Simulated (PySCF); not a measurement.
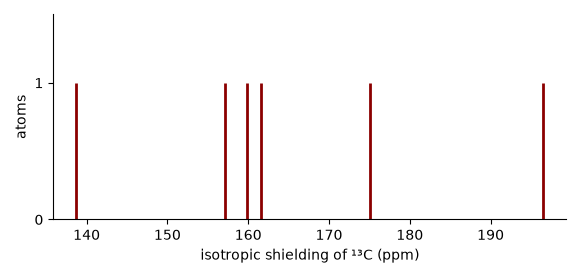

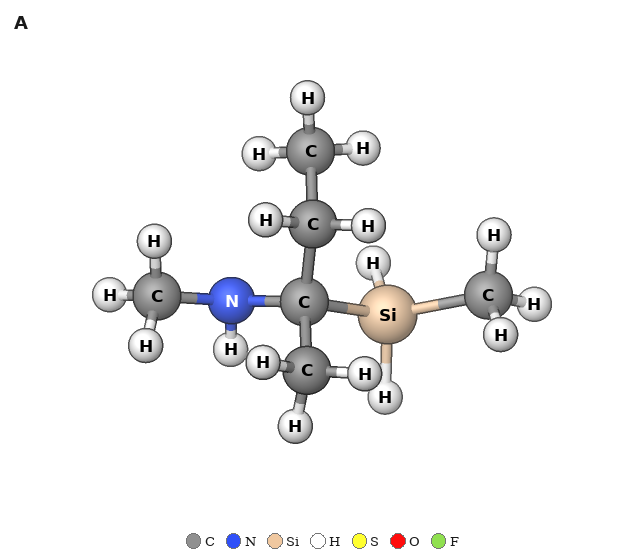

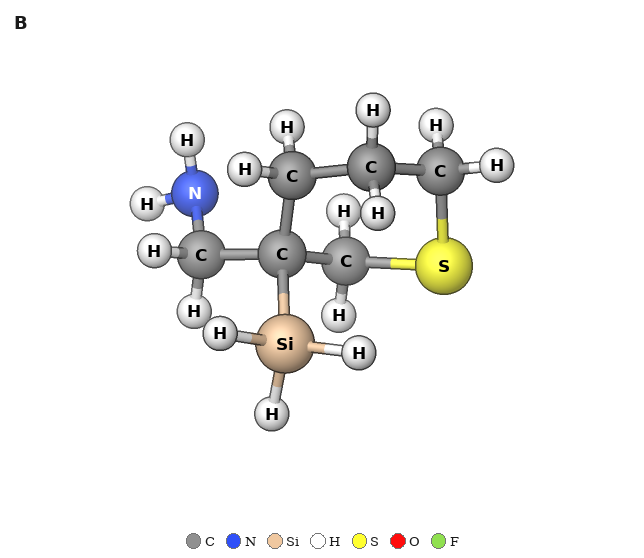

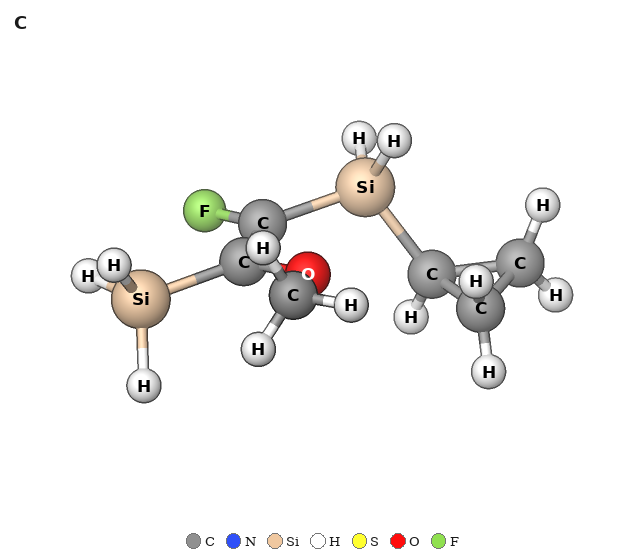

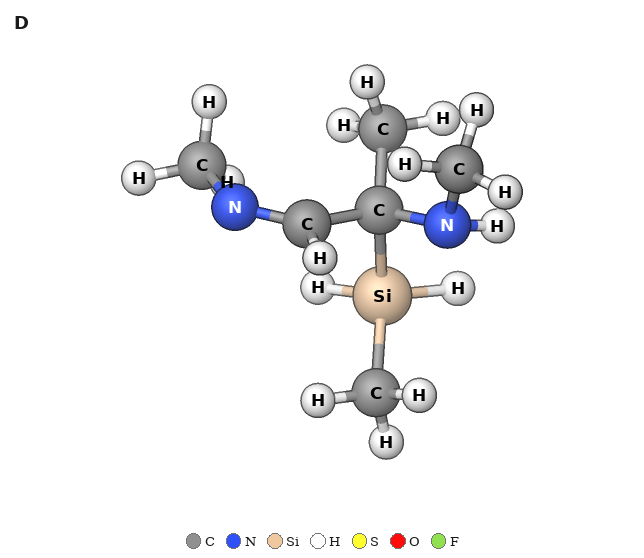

The sticks are computed shieldings of one of the molecules, for one fixed geometry (GFN2-xTB) with near-equal lines merged to their mean. Low shielding means a high chemical shift. Method: GIAO PBE0/pcSseg-1 NMR shielding, non-relativistic, gas phase (PySCF 2.14.0).

> Which molecule gives this pattern?

A, `CC[C@@](C)(NC)[SiH2]C`. Its 6 C atoms give lines at 138.7, 157.1, 159.9, 161.5, 175.0, 196.5 ppm.

The geometry is semi-empirical. Around Si such bond lengths and angles can be off by a tenth of an ångström or more and by several degrees, and values that hang on the shape move with them.

Time and hardware: 4 timed runs behind this (PBE0/pcSseg-1 NMR shielding; inputs of 23 to 25 atoms) took 55 to 88 s of wall time each, on one thread of Arm Neoverse V1. The hosts were shared, so the times are rough.
